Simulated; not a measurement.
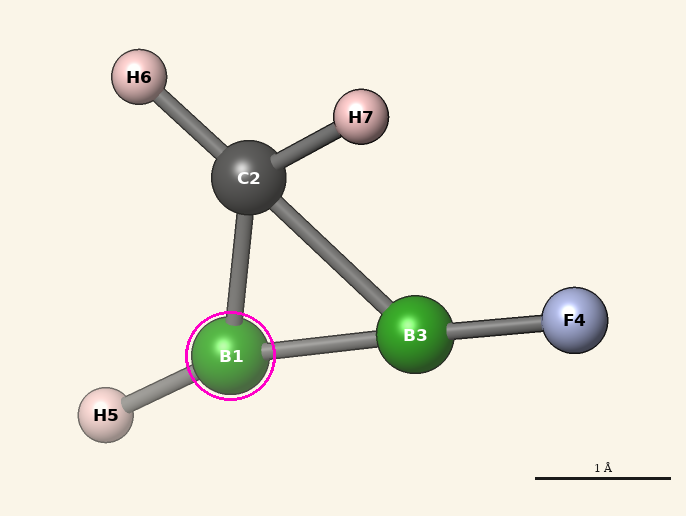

Orthographic view. Atoms fade into the background with distance from the viewer. The computed structure is the end point of a PBE-D4/def2-SVP optimisation. No frequency run is at hand to confirm it as a minimum.

Q: Which atoms are bonded to the circled atom?

A: The circled atom is B1; it is bonded to C2, B3, H5.

Q: Which two atoms are farthest apart in space?

A: F4 and H5, 4.01 Å.

Q: Which atom is farthest from the viewer?

A: H5, 1.2 Å behind the mean position.

The calculation behind this (7 atoms in its input) took 26 s (wall time) on 2 threads of Intel Xeon 6975P-C. The host was shared, so the time is rough. The program was a development build.
